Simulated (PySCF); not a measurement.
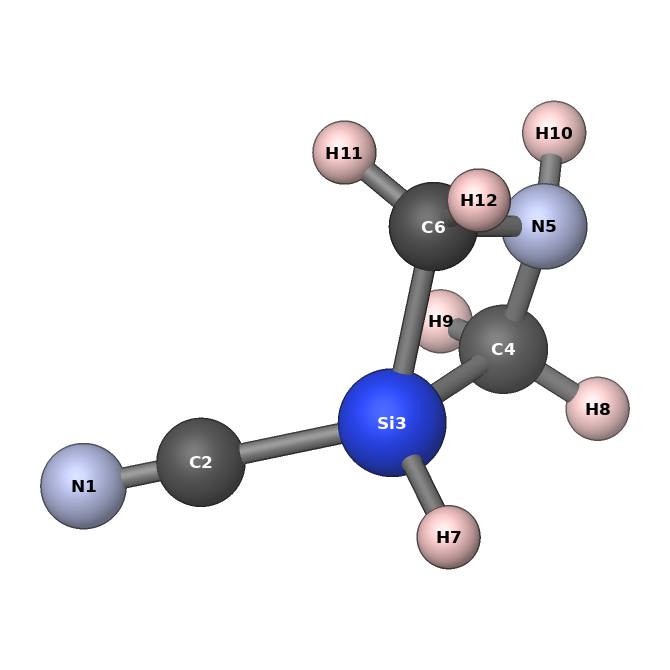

Computed geometry: GFN2-xTB optimisation. No frequency run is at hand to confirm it as a minimum. Method: B3LYP/pcJ-1 indirect spin-spin coupling, non-relativistic, gas phase (PySCF 2.14.0). Isotopes: 13C, 1H, 15N, 29Si.

Give the spin–spin coupling constants of these pairs, with the number of bonds between them: C2/Si3, C4/N5, Si3/H9, Si3/H12, N1/H7.

```json
{"pair": "C2, Si3", "bonds apart": "1", "J (Hz)": "−61.0"}
{"pair": "C4, N5", "bonds apart": "1", "J (Hz)": "−3.0"}
{"pair": "Si3, H9", "bonds apart": "2", "J (Hz)": "5.3"}
{"pair": "Si3, H12", "bonds apart": "2", "J (Hz)": "5.6"}
{"pair": "N1, H7", "bonds apart": "3", "J (Hz)": "−1.1"}
```

The geometry is semi-empirical. Around Si such bond lengths and angles can be off by a tenth of an ångström or more and by several degrees, and values that hang on the shape move with them.

Run time: the B3LYP/pcJ-1 indirect spin-spin coupling run behind this (12 atoms in its input) took 67 s (wall time) on one thread of Arm Neoverse N1, with a peak memory of 0.92 GiB. The host was shared with other jobs.
